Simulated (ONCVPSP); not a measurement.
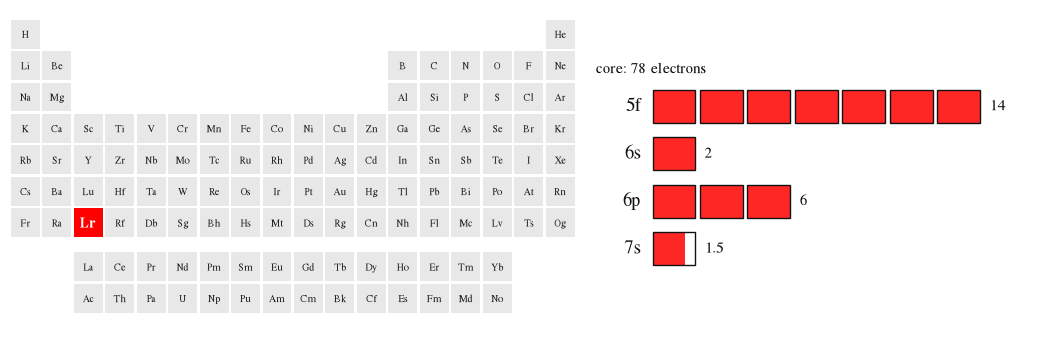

Fig. 1: Left, the place of lawrencium in the periodic table; right, the valence shells of the reference configuration: a box for each of the 2l + 1 orbitals, shaded by the share of the shell that is filled, with the electron count at the right.

Pseudopotential generation for Lr

Lawrencium (Lr, Z = 103), core [Xe] 4f14 5d10, reference valence 5f14 6s2 6p6 7s1.5 (an ion of charge +1.5), valence charge 25. Level asked for: ONCV potential, PBE, scalar-relativistic, made with ONCVPSP 4.0.1.

**What the run reported**

```tsv
quantity	value
outcome	ended with an error
hardware	1 CPU thread, shared host
wall time	2.2 s
```

**What went wrong**

The generator stopped with the message “ERROR pspot: first pseudo wave function has node, program will stop”. In words: the optimised pseudo-wave of the first projector has a node, so the radial equation cannot be inverted for a potential. It was at work on the f channel when it stopped.

**Input**
```
# ATOM AND REFERENCE CONFIGURATION
# atsym  z   nc   nv     iexc    psfile
  Lr 103.00   13    4        4      upf
#
#   n    l    f
    1    0    2.00
    2    0    2.00
    2    1    6.00
    3    0    2.00
    3    1    6.00
    3    2   10.00
    4    0    2.00
    4    1    6.00
    4    2   10.00
    4    3   14.00
    5    0    2.00
    5    1    6.00
    5    2   10.00
    5    3   14.00
    6    0    2.00
    6    1    6.00
    7    0    1.50
#
# PSEUDOPOTENTIAL AND OPTIMIZATION
# lmax
    3
#
#   l,   rc,      ep,       ncon, nbas, qcut
    0    1.85    0.00    3    6    5.60
    1    2.45    0.00    5    9    7.10
    2    1.90    0.08    4    8    5.00
    3    0.40    0.00    4    7   28.60
#
# LOCAL POTENTIAL
# lloc, lpopt,  rc(5),   dvloc0
    4    4    0.35    0.00
#
# VANDERBILT-KLEINMAN-BYLANDER PROJECTORs
# l, nproj, debl
    0    2    2.20
    1    2    1.30
    2    2    2.70
    3    1    3.50
#
# MODEL CORE CHARGE
# icmod, fcfact, rcfact
    3    5.25    1.20
#
# LOG DERIVATIVE ANALYSIS
# epsh1, epsh2, depsh
   -5.00    5.00    0.04
#
# OUTPUT GRID
# rlmax, drl
    6.00    0.01
#
# TEST CONFIGURATIONS
# ncnf
    4
# nvcnf
#   n    l    f
    5
    5    3   14.00
    6    0    2.00
    6    1    6.00
    7    0    2.00
    7    1    1.00
#
    4
    5    3   14.00
    6    0    2.00
    6    1    6.00
    7    0    2.00
#
    4
    5    3   14.00
    6    0    2.00
    6    1    6.00
    7    0    1.00
#
    5
    5    3   14.00
    6    0    2.00
    6    1    6.00
    7    0    2.00
    7    1    0.50
#
```

Command:
```bash
oncvpsp.x < Lr.dat > Lr.out
```

**Log (extracts)**
```
ONCVPSP  (Optimized Norm-Conservinng Vanderbilt PSeudopotential)
scalar-relativistic version 4.0.1

#   n    l    f        energy (Ha)
    1    0    2.00    -5.6727397E+03
    2    0    2.00    -1.1102745E+03
    2    1    6.00    -8.7606155E+02
    3    0    2.00    -2.9029795E+02
    3    1    6.00    -2.2699829E+02
    3    2   10.00    -1.8223196E+02
    4    0    2.00    -7.8940758E+01
    4    1    6.00    -5.8412049E+01
    4    2   10.00    -4.1347822E+01
    4    3   14.00    -2.4428369E+01
    5    0    2.00    -1.8809048E+01
    5    1    6.00    -1.2179653E+01
    5    2   10.00    -6.2526740E+00
    5    3   14.00    -8.7676415E-01
    6    0    2.00    -3.0587940E+00
    6    1    6.00    -1.5378208E+00
    7    0    1.50    -5.4399273E-01

Reference configufation results
  iterations    31
  all-electron total energy (Ha)   -3.75488272D+04

Begin loop to  construct optimized pseudo wave functions
and semi-local pseudopoentials for all angular momenta

Calculating optimized projector #   1

 for l=   0

    Fraction of norm inside rc  0.951974
    Optimizing pswf for qcut=   5.59 a_B^-1,  ecut=  15.62 Ha
    Residual kinetic energy error=  5.66D-05 Ha

    Energy error per electron        Cutoff
         Ha          eV             Ha
         0.01000     0.27211        8.83
         0.00100     0.02721       12.27
         0.00010     0.00272       14.80
         0.00001     0.00027       37.39

Calculating optimized projector #   2

 for l=   0

    Fraction of norm inside rc  0.080980
    Optimizing pswf for qcut=   5.59 a_B^-1,  ecut=  15.62 Ha
    Residual kinetic energy error=  7.78D-05 Ha

    Energy error per electron        Cutoff
         Ha          eV             Ha
         0.01000     0.27211        7.71
         0.00100     0.02721       12.30
         0.00010     0.00272       15.41
         0.00001     0.00027       33.98

WARNING wellstate: negative energy specified for n= 7 l=  1
WARNING scattering state with energy  0.25000000
WARNING will be used for the first projector

   Wellstate for l =  1  n =  8
     eigenvalue =   0.2500
     asymptotic potential =   0.7500
     half-point radius =  6.0834

Calculating optimized projector #   1

 for l=   1

    Fraction of norm inside rc  0.952986
    Optimizing pswf for qcut=   7.09 a_B^-1,  ecut=  25.17 Ha
    Residual kinetic energy error=  4.31D-08 Ha

    Energy error per electron        Cutoff
         Ha          eV             Ha
         0.01000     0.27211        5.86
         0.00100     0.02721       13.96
         0.00010     0.00272       17.77
         0.00001     0.00027       20.42

Calculating optimized projector #   2

 for l=   1

    Fraction of norm inside rc  0.101581
    Optimizing pswf for qcut=   7.09 a_B^-1,  ecut=  25.17 Ha
    Residual kinetic energy error=  3.46D-08 Ha

    Energy error per electron        Cutoff
         Ha          eV             Ha
         0.01000     0.27211        4.93
         0.00100     0.02721       12.06
         0.00010     0.00272       16.76
         0.00001     0.00027       19.90

WARNING wellstate: moderately localized bound state found for n= 6 l=  2
WARNING scattering state with energy  0.05000000
WARNING will be used for the first projector

   Wellstate for l =  2  n =  7
     eigenvalue =   0.0500
     asymptotic potential =   0.5500
     half-point radius =  6.2691

   Wellstate for l =  2  n =  8
     eigenvalue =   2.7500
     asymptotic potential =   3.2500
     half-point radius =  3.2909

Calculating optimized projector #   1

 for l=   2

    Fraction of norm inside rc  0.118626
    Optimizing pswf for qcut=   4.99 a_B^-1,  ecut=  12.47 Ha
    Residual kinetic energy error=  7.89D-05 Ha

    Energy error per electron        Cutoff
         Ha          eV             Ha
         0.01000     0.27211        5.09
         0.00100     0.02721        7.07
         0.00010     0.00272       10.06
         0.00001     0.00027       55.78

Calculating optimized projector #   2

 for l=   2

    Fraction of norm inside rc  0.092707
    Optimizing pswf for qcut=   4.99 a_B^-1,  ecut=  12.47 Ha
    Residual kinetic energy error=  5.81D-04 Ha

    Energy error per electron        Cutoff
         Ha          eV             Ha
         0.01000     0.27211        7.62
         0.00100     0.02721       10.16
         0.00010     0.00272       25.21
         0.00001     0.00027       55.51

Calculating optimized projector #   1

 for l=   3

    Fraction of norm inside rc  0.051874
    Optimizing pswf for qcut=  28.56 a_B^-1,  ecut= 407.78 Ha
    Residual kinetic energy error=  1.07D-01 Ha
 ERROR pspot:  first pseudo wave function has node,          program will stop
 ERROR pspot: try changing psp parameters for this l
```

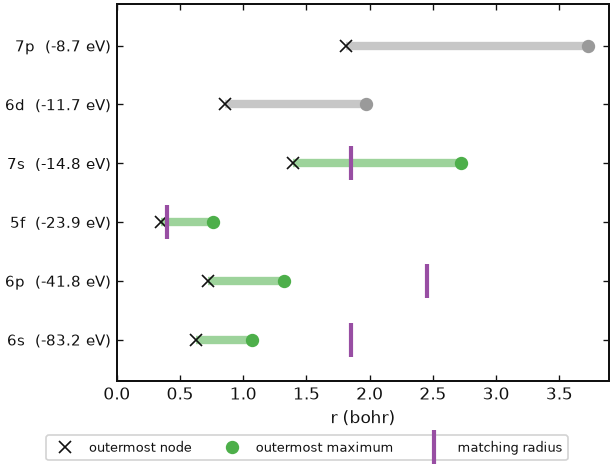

Fig. 2: Outer shells of the all-electron reference atom: each bar runs from the outermost node (or the nucleus) to the outermost maximum of u(r); the tick is the radius chosen for the pseudo-wave. Shells without a tick have no pseudo-wave of their own. Levels, nodes and maxima are from ld1.x, scalar-relativistic.

- Radii against the shells: 6s: 1.85 bohr, outside the maximum; 6p: 2.45 bohr, outside the maximum; 5f: 0.40 bohr, between node and maximum; 7s: 1.85 bohr, between node and maximum.
